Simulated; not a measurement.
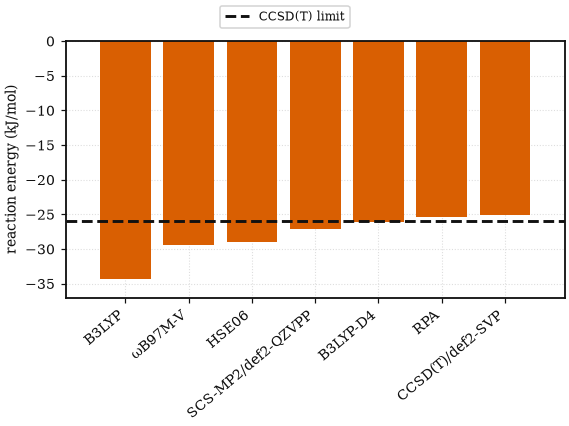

Electronic reaction energy of SiPH₅Se₂ (P[Se][SiH2][SeH]) + HBr (Br) → SiH₃SeBr ([SeH][SiH2]Br) + PH₃Se (P[SeH]) (SMILES in brackets) at several levels (functionals in def2-TZVPP unless a basis is named), isolated molecules at PBE0-D4 triple-zeta geometries, minima by their frequencies, no zero-point or thermal terms. The line is frozen-core CCSD(T) at the basis limit (MP2 extrapolated from triple and quadruple zeta, plus CCSD(T) less MP2 in a smaller set). RPA holds a correlation term that converges slowly with the basis, so part of the distance to the limit is basis error. No dispersion term is added to B3LYP and HSE06. The distance of SCS-MP2/def2-QZVPP and CCSD(T)/def2-SVP to the limit includes basis error.

### What do zero-point energy and temperature add?

Zero-point change 4.1 kJ/mol; at 298.15 K and 1 bar the CCSD(T) limit plus thermal terms gives an enthalpy of reaction of −25.2 and a free energy of −28.9 kJ/mol (harmonic PBE0-D4 modes, ideal gas).

### Which level comes closest to the line (CCSD(T) limit), and which misses most?

Closest B3LYP-D4 (−26.2 kJ/mol), against −26.0 kJ/mol; farthest B3LYP (−34.3 kJ/mol).

Known limits of this run: no scalar relativity up to krypton; outer-core shells are correlated without core-valence functions, which makes the correlated values less sure; one conformer of each flexible molecule.
